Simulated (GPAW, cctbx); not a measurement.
# How the cutoff changes the density of K₂Te

K₂Te, cubic, space group Fm3̄m (No. 225), a = 8.230 Å. Three structure factors of the conventional cell, by PBE in GPAW, with cutoffs from 250 eV to 750 eV on a 5 × 5 × 5 mesh. The cell and the atoms were relaxed with PBE first.

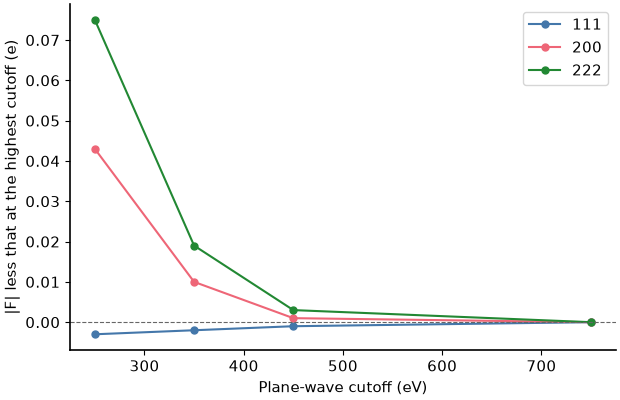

At 250 eV the worst of the three is off by 0.075 e from the last run. From 450 eV on, all three stay within 0.005 e of it. Bonding changes these structure factors by 1.69, 0.78 and 0.72 e.

Unless a measurement is named, the values are calculated.

Measured cost of the runs behind these results (K2Te), all on 1 thread of Intel Xeon at 2.80GHz (Skylake/Cascade Lake), shared host:

| program | run | level | atoms | k-mesh | cutoff | runs | wall time |
| --- | --- | --- | --- | --- | --- | --- | --- |
| GPAW | SCF and density | PBE | 3 | 5×5×5 | 450 eV | 1 | 24 s |
| GPAW | SCF and density | PBE | 3 | 5×5×5 | 250 eV | 1 | 12 s |
| cctbx | structure factors | – | – | – | – | 3 | 0.45 to 0.57 s each |
| GPAW | SCF and density | PBE | 3 | 5×5×5 | 350 eV | 1 | 18 s |
| GPAW | SCF and density | PBE | 3 | 5×5×5 | 750 eV | 1 | 39 s |

Each time is that of one step. Some steps read the files of earlier runs, which need not all be listed here.
